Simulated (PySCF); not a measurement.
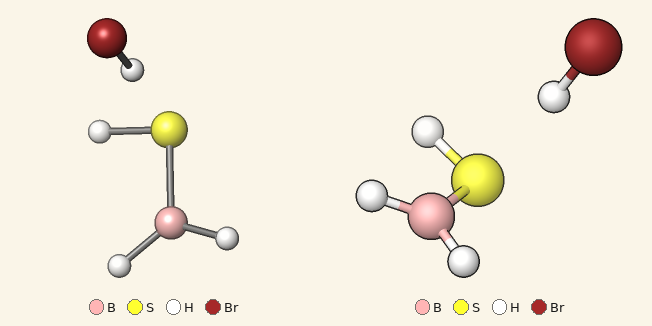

Two views of one molecule.

Computed geometry: PBE0-D4/def2-TZVP optimisation. No frequency run is at hand to confirm it as a minimum.

Count the atoms of each element.

BBrH4S, 7 atoms: 1 boron, 1 bromine, 4 hydrogen and 1 sulfur. Judged by distances it falls into 2 fragments: BH3S, HBr.

How many sets of symmetry-equivalent atoms are there?

7: 1 B, 1 S, 1 H, 1 H, 1 H, 1 Br, 1 H.

Time and hardware: a run of the PBE0-D4/def2-TZVP calculation behind this (7 atoms in its input) took 3.1 min of wall time on 4 threads of Arm Neoverse V1. The host was shared, so the time is rough.
